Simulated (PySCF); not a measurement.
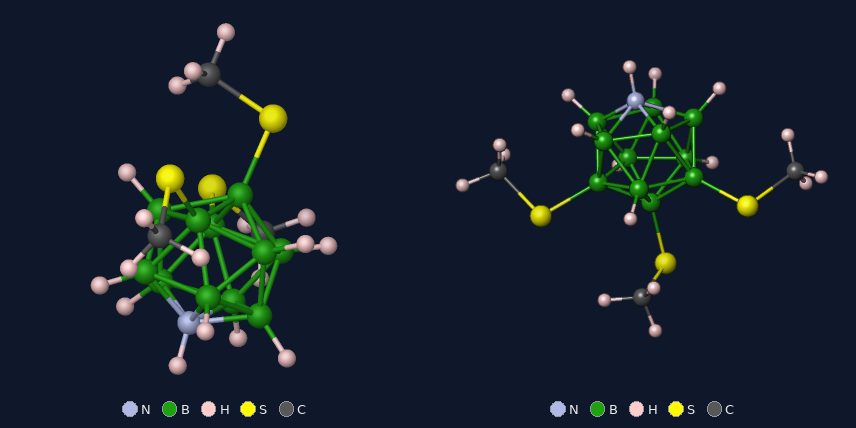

Two views of one molecule.

Geometry: a frame of a GFN2-xTB molecular-dynamics simulation, not a minimum.

Q: Give the formula.

A: C3H18B11NS3, 36 atoms: 3 carbon, 18 hydrogen, 11 boron, 1 nitrogen and 3 sulfur.

Q: How many bonds of each kind are drawn?

A: 25 B–B, 9 C–H, 8 B–H, 5 B–N, 3 C–S, 3 B–S, 1 N–H. Sticks follow a distance rule.

The run behind this (36 atoms in its input) took 37 s on one thread of Intel Xeon Platinum 8488C, with a peak memory of 0.64 GiB. The host was shared, so the time is rough.
